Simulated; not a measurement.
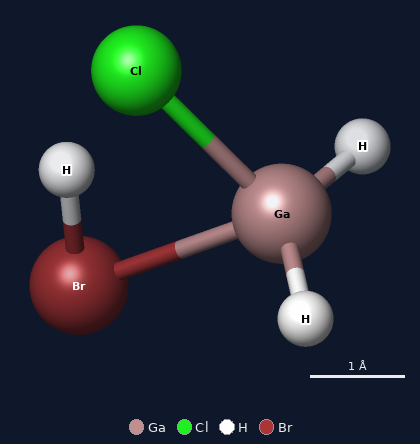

Figure 1. The input geometry (ball-and-stick view, seen at a tilt). Sticks mark near contacts. Bond lengths as drawn: Br–Ga 2.64 Å, Br–H 1.62 Å, Cl–Ga 2.36 Å and Ga–H 1.56 Å.

Run report: GaH₃BrCl, molecular dynamics (part 1 of 4)

System: GaH₃BrCl.
Method: RKS PBE/def2-SVP.

It belongs to a series of runs on one base structure; here: dynamics from the highest image of the converged band.

### Input file
```yaml
crystal:
  periodic: [false, false, false]
  atoms:
    - { symbol: Ga, position_ang: [0.012195, -0.177056, -0.003475] }
    - { symbol: Cl, position_ang: [0.009189, 0.193977, 2.324001] }
    - { symbol: H, position_ang: [1.448245, 0.096442, -0.56031] }
    - { symbol: H, position_ang: [-1.441729, 0.00864, -0.550082] }
    - { symbol: Br, position_ang: [0.091164, -2.672671, 0.853775] }
    - { symbol: H, position_ang: [0.059136, -1.491033, 1.962891] }
basis:
  gaussian: { orbitals: def2-SVP }
hamiltonian:
  xc: pbe
md:
  timestep: 0.5
  n_steps: 200
  ensemble: nve
  temperature: 100.0
  initial_velocities: maxwell_boltzmann
  seed: 6439
```

Run on 2 threads of Intel Xeon (Sapphire Rapids), 192 GiB of memory available, shared host.

Command:
```bash
dft run input.yaml --threads 2 --pin off --max-ram 3072MiB --backend cpu --events-out ev --progress --plain --runs-dir out
```

### Output
```
Engine: dft, x86_64-unknown-linux-gnu
Functional definition: PBE
  parameter kappa = 0.804
  parameter beta = 0.06672455060314922
  exchange = pbe_x(kappa = kappa, mu = beta*pi^2/3)
  correlation = pbe_c(beta = beta)
1069 factors; their error is unknown
mean field evaluation 1: about -134952.9027 eV, gradient 3.1e1 eV
mean field evaluation 2: about -134952.0729 eV, gradient 4.3e1 eV
mean field evaluation 4: about -134954.2992 eV, gradient 1.6e0 eV
mean field evaluation 8: about -134954.3058 eV, gradient 1.4e-1 eV
mean field evaluation 16: about -134954.2208 eV, gradient 5.2e-5 eV
mean field -134954.22084573 eV, -4959.4761408244 hartree, gradient 5.2e-5 eV, S^2 0.000000; 0 other end points of the search recorded, 0 dependent functions left out
the calculation of the forces begins
reference -134954.22088132 eV, -4959.4761421322 hartree; 43, 43 occupied and 54, 54 virtual orbitals, 1069 factors
md step     0: t =     0.00 fs  T =   100.0 K  F+E_penalty+E_count = -134954.22084573 eV  E_kin = 0.051704 eV  conserved = -134954.16914173 eV  (25 SCF iters)
these checks for a lower state are left out or cut short: starts, cluster_reference, orbital_swaps, neighbouring_geometries, increment
1069 factors; their error is unknown
mean field -134954.22059597 eV, -4959.4761316456 hartree, gradient 5.7e-5 eV, S^2 0.000000; 0 other end points of the search recorded, 0 dependent functions left out
the calculation of the forces begins
reference -134954.22063156 eV, -4959.4761329535 hartree; 43, 43 occupied and 54, 54 virtual orbitals, 1069 factors
md step     1: t =     0.50 fs  T =    99.5 K  F+E_penalty+E_count = -134954.22059597 eV  E_kin = 0.051456 eV  conserved = -134954.16913988 eV  (25 SCF iters)
[... from here on the SCF iterations and repeated set-up lines of each step are left out, up to the last step ...]
md step     2: t =     1.00 fs  T =    98.2 K  F+E_penalty+E_count = -134954.21992130 eV  E_kin = 0.050786 eV  conserved = -134954.16913564 eV  (25 SCF iters)
md step     3: t =     1.50 fs  T =    96.2 K  F+E_penalty+E_count = -134954.21888861 eV  E_kin = 0.049759 eV  conserved = -134954.16912951 eV  (25 SCF iters)
md step     4: t =     2.00 fs  T =    93.8 K  F+E_penalty+E_count = -134954.21759534 eV  E_kin = 0.048473 eV  conserved = -134954.16912226 eV  (25 SCF iters)
md step     5: t =     2.50 fs  T =    91.0 K  F+E_penalty+E_count = -134954.21615638 eV  E_kin = 0.047042 eV  conserved = -134954.16911487 eV  (26 SCF iters)
md step     6: t =     3.00 fs  T =    88.2 K  F+E_penalty+E_count = -134954.21468935 eV  E_kin = 0.045581 eV  conserved = -134954.16910819 eV  (25 SCF iters)
md step     7: t =     3.50 fs  T =    85.5 K  F+E_penalty+E_count = -134954.21330062 eV  E_kin = 0.044198 eV  conserved = -134954.16910299 eV  (25 SCF iters)
md step     8: t =     4.00 fs  T =    83.1 K  F+E_penalty+E_count = -134954.21207326 eV  E_kin = 0.042973 eV  conserved = -134954.16909982 eV  (22 SCF iters)
md step     9: t =     4.50 fs  T =    81.2 K  F+E_penalty+E_count = -134954.21105822 eV  E_kin = 0.041959 eV  conserved = -134954.16909896 eV  (22 SCF iters)
md step    10: t =     5.00 fs  T =    79.6 K  F+E_penalty+E_count = -134954.21026977 eV  E_kin = 0.041169 eV  conserved = -134954.16910070 eV  (22 SCF iters)
md step    11: t =     5.50 fs  T =    78.5 K  F+E_penalty+E_count = -134954.20968411 eV  E_kin = 0.040580 eV  conserved = -134954.16910428 eV  (21 SCF iters)
md step    12: t =     6.00 fs  T =    77.6 K  F+E_penalty+E_count = -134954.20924481 eV  E_kin = 0.040135 eV  conserved = -134954.16910948 eV  (21 SCF iters)
md step    13: t =     6.50 fs  T =    76.9 K  F+E_penalty+E_count = -134954.20886968 eV  E_kin = 0.039754 eV  conserved = -134954.16911558 eV  (21 SCF iters)
md step    14: t =     7.00 fs  T =    76.1 K  F+E_penalty+E_count = -134954.20846206 eV  E_kin = 0.039340 eV  conserved = -134954.16912179 eV  (26 SCF iters)
md step    15: t =     7.50 fs  T =    75.0 K  F+E_penalty+E_count = -134954.20792405 eV  E_kin = 0.038797 eV  conserved = -134954.16912738 eV  (25 SCF iters)
md step    16: t =     8.00 fs  T =    73.6 K  F+E_penalty+E_count = -134954.20716968 eV  E_kin = 0.038038 eV  conserved = -134954.16913129 eV  (25 SCF iters)
md step    17: t =     8.50 fs  T =    71.6 K  F+E_penalty+E_count = -134954.20613848 eV  E_kin = 0.037006 eV  conserved = -134954.16913295 eV  (25 SCF iters)
md step    18: t =     9.00 fs  T =    69.0 K  F+E_penalty+E_count = -134954.20480518 eV  E_kin = 0.035673 eV  conserved = -134954.16913186 eV  (25 SCF iters)
md step    19: t =     9.50 fs  T =    65.9 K  F+E_penalty+E_count = -134954.20318628 eV  E_kin = 0.034058 eV  conserved = -134954.16912826 eV  (25 SCF iters)
md step    20: t =    10.00 fs  T =    62.3 K  F+E_penalty+E_count = -134954.20133991 eV  E_kin = 0.032217 eV  conserved = -134954.16912242 eV  (26 SCF iters)
md step    21: t =    10.50 fs  T =    58.5 K  F+E_penalty+E_count = -134954.19936049 eV  E_kin = 0.030246 eV  conserved = -134954.16911491 eV  (21 SCF iters)
md step    22: t =    11.00 fs  T =    54.7 K  F+E_penalty+E_count = -134954.19736765 eV  E_kin = 0.028261 eV  conserved = -134954.16910680 eV  (18 SCF iters)
md step    23: t =    11.50 fs  T =    51.0 K  F+E_penalty+E_count = -134954.19549000 eV  E_kin = 0.026391 eV  conserved = -134954.16909931 eV  (18 SCF iters)
md step    24: t =    12.00 fs  T =    47.9 K  F+E_penalty+E_count = -134954.19384677 eV  E_kin = 0.024753 eV  conserved = -134954.16909351 eV  (18 SCF iters)
md step    25: t =    12.50 fs  T =    45.3 K  F+E_penalty+E_count = -134954.19253023 eV  E_kin = 0.023440 eV  conserved = -134954.16909029 eV  (18 SCF iters)
md step    26: t =    13.00 fs  T =    43.5 K  F+E_penalty+E_count = -134954.19159178 eV  E_kin = 0.022502 eV  conserved = -134954.16909013 eV  (18 SCF iters)
md step    27: t =    13.50 fs  T =    42.4 K  F+E_penalty+E_count = -134954.19103440 eV  E_kin = 0.021941 eV  conserved = -134954.16909300 eV  (18 SCF iters)
md step    28: t =    14.00 fs  T =    42.0 K  F+E_penalty+E_count = -134954.19081292 eV  E_kin = 0.021715 eV  conserved = -134954.16909832 eV  (19 SCF iters)
md step    29: t =    14.50 fs  T =    42.0 K  F+E_penalty+E_count = -134954.19084255 eV  E_kin = 0.021737 eV  conserved = -134954.16910531 eV  (19 SCF iters)
md step    30: t =    15.00 fs  T =    42.4 K  F+E_penalty+E_count = -134954.19101296 eV  E_kin = 0.021900 eV  conserved = -134954.16911273 eV  (19 SCF iters)
md step    31: t =    15.50 fs  T =    42.7 K  F+E_penalty+E_count = -134954.19120699 eV  E_kin = 0.022087 eV  conserved = -134954.16911953 eV  (19 SCF iters)
md step    32: t =    16.00 fs  T =    42.9 K  F+E_penalty+E_count = -134954.19131872 eV  E_kin = 0.022194 eV  conserved = -134954.16912438 eV  (19 SCF iters)
md step    33: t =    16.50 fs  T =    42.8 K  F+E_penalty+E_count = -134954.19127045 eV  E_kin = 0.022144 eV  conserved = -134954.16912683 eV  (19 SCF iters)
md step    34: t =    17.00 fs  T =    42.3 K  F+E_penalty+E_count = -134954.19102287 eV  E_kin = 0.021896 eV  conserved = -134954.16912655 eV  (20 SCF iters)
md step    35: t =    17.50 fs  T =    41.5 K  F+E_penalty+E_count = -134954.19057993 eV  E_kin = 0.021456 eV  conserved = -134954.16912354 eV  (21 SCF iters)
md step    36: t =    18.00 fs  T =    40.4 K  F+E_penalty+E_count = -134954.18998717 eV  E_kin = 0.020869 eV  conserved = -134954.16911847 eV  (22 SCF iters)
md step    37: t =    18.50 fs  T =    39.1 K  F+E_penalty+E_count = -134954.18932346 eV  E_kin = 0.020211 eV  conserved = -134954.16911206 eV  (22 SCF iters)
md step    38: t =    19.00 fs  T =    37.9 K  F+E_penalty+E_count = -134954.18868938 eV  E_kin = 0.019584 eV  conserved = -134954.16910520 eV  (22 SCF iters)
md step    39: t =    19.50 fs  T =    36.9 K  F+E_penalty+E_count = -134954.18819286 eV  E_kin = 0.019094 eV  conserved = -134954.16909880 eV  (18 SCF iters)
md step    40: t =    20.00 fs  T =    36.4 K  F+E_penalty+E_count = -134954.18793442 eV  E_kin = 0.018841 eV  conserved = -134954.16909346 eV  (18 SCF iters)
md step    41: t =    20.50 fs  T =    36.6 K  F+E_penalty+E_count = -134954.18799502 eV  E_kin = 0.018905 eV  conserved = -134954.16909036 eV  (21 SCF iters)
md step    42: t =    21.00 fs  T =    37.4 K  F+E_penalty+E_count = -134954.18842401 eV  E_kin = 0.019335 eV  conserved = -134954.16908950 eV  (21 SCF iters)
md step    43: t =    21.50 fs  T =    39.0 K  F+E_penalty+E_count = -134954.18923431 eV  E_kin = 0.020143 eV  conserved = -134954.16909120 eV  (21 SCF iters)
md step    44: t =    22.00 fs  T =    41.2 K  F+E_penalty+E_count = -134954.19039957 eV  E_kin = 0.021304 eV  conserved = -134954.16909514 eV  (21 SCF iters)
md step    45: t =    22.50 fs  T =    44.0 K  F+E_penalty+E_count = -134954.19185730 eV  E_kin = 0.022756 eV  conserved = -134954.16910097 eV  (21 SCF iters)
md step    46: t =    23.00 fs  T =    47.2 K  F+E_penalty+E_count = -134954.19351523 eV  E_kin = 0.024407 eV  conserved = -134954.16910796 eV  (21 SCF iters)
md step    47: t =    23.50 fs  T =    50.6 K  F+E_penalty+E_count = -134954.19526188 eV  E_kin = 0.026146 eV  conserved = -134954.16911546 eV  (26 SCF iters)
md step    48: t =    24.00 fs  T =    53.9 K  F+E_penalty+E_count = -134954.19697899 eV  E_kin = 0.027856 eV  conserved = -134954.16912267 eV  (22 SCF iters)
md step    49: t =    24.50 fs  T =    56.9 K  F+E_penalty+E_count = -134954.19855494 eV  E_kin = 0.029426 eV  conserved = -134954.16912847 eV  (26 SCF iters)
md step    50: t =    25.00 fs  T =    59.5 K  F+E_penalty+E_count = -134954.19989915 eV  E_kin = 0.030767 eV  conserved = -134954.16913226 eV  (25 SCF iters)
md step    51: t =    25.50 fs  T =    61.5 K  F+E_penalty+E_count = -134954.20095302 eV  E_kin = 0.031820 eV  conserved = -134954.16913349 eV  (25 SCF iters)
md step    52: t =    26.00 fs  T =    63.0 K  F+E_penalty+E_count = -134954.20169815 eV  E_kin = 0.032566 eV  conserved = -134954.16913186 eV  (25 SCF iters)
md step    53: t =    26.50 fs  T =    63.9 K  F+E_penalty+E_count = -134954.20215992 eV  E_kin = 0.033032 eV  conserved = -134954.16912778 eV  (26 SCF iters)
md step    54: t =    27.00 fs  T =    64.4 K  F+E_penalty+E_count = -134954.20240427 eV  E_kin = 0.033283 eV  conserved = -134954.16912171 eV  (25 SCF iters)
md step    55: t =    27.50 fs  T =    64.6 K  F+E_penalty+E_count = -134954.20252929 eV  E_kin = 0.033415 eV  conserved = -134954.16911438 eV  (25 SCF iters)
md step    56: t =    28.00 fs  T =    64.9 K  F+E_penalty+E_count = -134954.20265164 eV  E_kin = 0.033545 eV  conserved = -134954.16910697 eV  (21 SCF iters)
md step    57: t =    28.50 fs  T =    65.3 K  F+E_penalty+E_count = -134954.20288856 eV  E_kin = 0.033788 eV  conserved = -134954.16910038 eV  (21 SCF iters)
md step    58: t =    29.00 fs  T =    66.2 K  F+E_penalty+E_count = -134954.20334028 eV  E_kin = 0.034244 eV  conserved = -134954.16909598 eV  (21 SCF iters)
md step    59: t =    29.50 fs  T =    67.7 K  F+E_penalty+E_count = -134954.20407293 eV  E_kin = 0.034978 eV  conserved = -134954.16909468 eV  (22 SCF iters)
md step    60: t =    30.00 fs  T =    69.6 K  F+E_penalty+E_count = -134954.20510676 eV  E_kin = 0.036010 eV  conserved = -134954.16909652 eV  (21 SCF iters)
md step    61: t =    30.50 fs  T =    72.2 K  F+E_penalty+E_count = -134954.20641236 eV  E_kin = 0.037311 eV  conserved = -134954.16910130 eV  (21 SCF iters)
md step    62: t =    31.00 fs  T =    75.1 K  F+E_penalty+E_count = -134954.20791394 eV  E_kin = 0.038806 eV  conserved = -134954.16910831 eV  (21 SCF iters)
md step    63: t =    31.50 fs  T =    78.1 K  F+E_penalty+E_count = -134954.20950029 eV  E_kin = 0.040384 eV  conserved = -134954.16911649 eV  (21 SCF iters)
md step    64: t =    32.00 fs  T =    81.1 K  F+E_penalty+E_count = -134954.21104117 eV  E_kin = 0.041917 eV  conserved = -134954.16912463 eV  (25 SCF iters)
md step    65: t =    32.50 fs  T =    83.7 K  F+E_penalty+E_count = -134954.21240630 eV  E_kin = 0.043275 eV  conserved = -134954.16913160 eV  (26 SCF iters)
md step    66: t =    33.00 fs  T =    85.8 K  F+E_penalty+E_count = -134954.21348361 eV  E_kin = 0.044347 eV  conserved = -134954.16913655 eV  (25 SCF iters)
md step    67: t =    33.50 fs  T =    87.1 K  F+E_penalty+E_count = -134954.21419414 eV  E_kin = 0.045055 eV  conserved = -134954.16913895 eV  (25 SCF iters)
md step    68: t =    34.00 fs  T =    87.7 K  F+E_penalty+E_count = -134954.21450066 eV  E_kin = 0.045363 eV  conserved = -134954.16913799 eV  (26 SCF iters)
md step    69: t =    34.50 fs  T =    87.6 K  F+E_penalty+E_count = -134954.21441293 eV  E_kin = 0.045278 eV  conserved = -134954.16913473 eV  (26 SCF iters)
md step    70: t =    35.00 fs  T =    86.7 K  F+E_penalty+E_count = -134954.21398167 eV  E_kin = 0.044852 eV  conserved = -134954.16912936 eV  (25 SCF iters)
md step    71: t =    35.50 fs  T =    85.4 K  F+E_penalty+E_count = -134954.21329151 eV  E_kin = 0.044169 eV  conserved = -134954.16912269 eV  (25 SCF iters)
md step    72: t =    36.00 fs  T =    83.8 K  F+E_penalty+E_count = -134954.21244853 eV  E_kin = 0.043333 eV  conserved = -134954.16911580 eV  (25 SCF iters)
md step    73: t =    36.50 fs  T =    82.1 K  F+E_penalty+E_count = -134954.21156532 eV  E_kin = 0.042456 eV  conserved = -134954.16910915 eV  (21 SCF iters)
md step    74: t =    37.00 fs  T =    80.5 K  F+E_penalty+E_count = -134954.21074809 eV  E_kin = 0.041644 eV  conserved = -134954.16910372 eV  (21 SCF iters)
md step    75: t =    37.50 fs  T =    79.3 K  F+E_penalty+E_count = -134954.21008343 eV  E_kin = 0.040983 eV  conserved = -134954.16910016 eV  (18 SCF iters)
md step    76: t =    38.00 fs  T =    78.4 K  F+E_penalty+E_count = -134954.20962891 eV  E_kin = 0.040530 eV  conserved = -134954.16909881 eV  (18 SCF iters)
md step    77: t =    38.50 fs  T =    78.0 K  F+E_penalty+E_count = -134954.20940736 eV  E_kin = 0.040308 eV  conserved = -134954.16909972 eV  (18 SCF iters)
md step    78: t =    39.00 fs  T =    77.9 K  F+E_penalty+E_count = -134954.20940538 eV  E_kin = 0.040303 eV  conserved = -134954.16910275 eV  (18 SCF iters)
md step    79: t =    39.50 fs  T =    78.3 K  F+E_penalty+E_count = -134954.20957595 eV  E_kin = 0.040468 eV  conserved = -134954.16910753 eV  (18 SCF iters)
md step    80: t =    40.00 fs  T =    78.8 K  F+E_penalty+E_count = -134954.20984460 eV  E_kin = 0.040731 eV  conserved = -134954.16911314 eV  (22 SCF iters)
md step    81: t =    40.50 fs  T =    79.3 K  F+E_penalty+E_count = -134954.21012012 eV  E_kin = 0.041001 eV  conserved = -134954.16911943 eV  (21 SCF iters)
md step    82: t =    41.00 fs  T =    79.6 K  F+E_penalty+E_count = -134954.21030442 eV  E_kin = 0.041179 eV  conserved = -134954.16912514 eV  (21 SCF iters)
md step    83: t =    41.50 fs  T =    79.6 K  F+E_penalty+E_count = -134954.21030683 eV  E_kin = 0.041177 eV  conserved = -134954.16912966 eV  (25 SCF iters)
md step    84: t =    42.00 fs  T =    79.1 K  F+E_penalty+E_count = -134954.21005594 eV  E_kin = 0.040923 eV  conserved = -134954.16913258 eV  (25 SCF iters)
md step    85: t =    42.50 fs  T =    78.1 K  F+E_penalty+E_count = -134954.20950907 eV  E_kin = 0.040376 eV  conserved = -134954.16913298 eV  (25 SCF iters)
md step    86: t =    43.00 fs  T =    76.5 K  F+E_penalty+E_count = -134954.20866038 eV  E_kin = 0.039530 eV  conserved = -134954.16913054 eV  (25 SCF iters)
md step    87: t =    43.50 fs  T =    74.3 K  F+E_penalty+E_count = -134954.20754406 eV  E_kin = 0.038418 eV  conserved = -134954.16912616 eV  (25 SCF iters)
md step    88: t =    44.00 fs  T =    71.8 K  F+E_penalty+E_count = -134954.20622955 eV  E_kin = 0.037110 eV  conserved = -134954.16912004 eV  (25 SCF iters)
md step    89: t =    44.50 fs  T =    69.1 K  F+E_penalty+E_count = -134954.20481461 eV  E_kin = 0.035702 eV  conserved = -134954.16911289 eV  (21 SCF iters)
md step    90: t =    45.00 fs  T =    66.4 K  F+E_penalty+E_count = -134954.20341276 eV  E_kin = 0.034307 eV  conserved = -134954.16910612 eV  (21 SCF iters)
md step    91: t =    45.50 fs  T =    63.9 K  F+E_penalty+E_count = -134954.20213576 eV  E_kin = 0.033036 eV  conserved = -134954.16910002 eV  (21 SCF iters)
md step    92: t =    46.00 fs  T =    61.9 K  F+E_penalty+E_count = -134954.20107957 eV  E_kin = 0.031984 eV  conserved = -134954.16909595 eV  (21 SCF iters)
md step    93: t =    46.50 fs  T =    60.4 K  F+E_penalty+E_count = -134954.20030845 eV  E_kin = 0.031214 eV  conserved = -134954.16909449 eV  (26 SCF iters)
md step    94: t =    47.00 fs  T =    59.5 K  F+E_penalty+E_count = -134954.19984598 eV  E_kin = 0.030750 eV  conserved = -134954.16909577 eV  (21 SCF iters)
md step    95: t =    47.50 fs  T =    59.1 K  F+E_penalty+E_count = -134954.19967226 eV  E_kin = 0.030573 eV  conserved = -134954.16909953 eV  (21 SCF iters)
md step    96: t =    48.00 fs  T =    59.2 K  F+E_penalty+E_count = -134954.19972816 eV  E_kin = 0.030623 eV  conserved = -134954.16910511 eV  (22 SCF iters)
md step    97: t =    48.50 fs  T =    59.6 K  F+E_penalty+E_count = -134954.19992602 eV  E_kin = 0.030815 eV  conserved = -134954.16911152 eV  (22 SCF iters)
md step    98: t =    49.00 fs  T =    60.0 K  F+E_penalty+E_count = -134954.20016489 eV  E_kin = 0.031047 eV  conserved = -134954.16911774 eV  (21 SCF iters)
md step    99: t =    49.50 fs  T =    60.4 K  F+E_penalty+E_count = -134954.20034701 eV  E_kin = 0.031224 eV  conserved = -134954.16912263 eV  (21 SCF iters)
md step   100: t =    50.00 fs  T =    60.5 K  F+E_penalty+E_count = -134954.20039375 eV  E_kin = 0.031268 eV  conserved = -134954.16912548 eV  (21 SCF iters)
md step   101: t =    50.50 fs  T =    60.2 K  F+E_penalty+E_count = -134954.20025757 eV  E_kin = 0.031131 eV  conserved = -134954.16912620 eV  (21 SCF iters)
md step   102: t =    51.00 fs  T =    59.6 K  F+E_penalty+E_count = -134954.19992747 eV  E_kin = 0.030803 eV  conserved = -134954.16912444 eV  (21 SCF iters)
md step   103: t =    51.50 fs  T =    58.6 K  F+E_penalty+E_count = -134954.19943066 eV  E_kin = 0.030310 eV  conserved = -134954.16912063 eV  (21 SCF iters)
md step   104: t =    52.00 fs  T =    57.5 K  F+E_penalty+E_count = -134954.19882687 eV  E_kin = 0.029712 eV  conserved = -134954.16911537 eV  (21 SCF iters)
md step   105: t =    52.50 fs  T =    56.3 K  F+E_penalty+E_count = -134954.19819923 eV  E_kin = 0.029090 eV  conserved = -134954.16910947 eV  (22 SCF iters)
md step   106: t =    53.00 fs  T =    55.2 K  F+E_penalty+E_count = -134954.19764178 eV  E_kin = 0.028538 eV  conserved = -134954.16910358 eV  (21 SCF iters)
md step   107: t =    53.50 fs  T =    54.4 K  F+E_penalty+E_count = -134954.19724728 eV  E_kin = 0.028149 eV  conserved = -134954.16909869 eV  (18 SCF iters)
```

Time and hardware: the PBE/def2-SVP dynamics run behind this (6 atoms in its input) needed 6.2 min of wall time on 2 threads of Intel Xeon Platinum 8488C (Sapphire Rapids). The machine was shared, so the time is rough. The program was a development build.
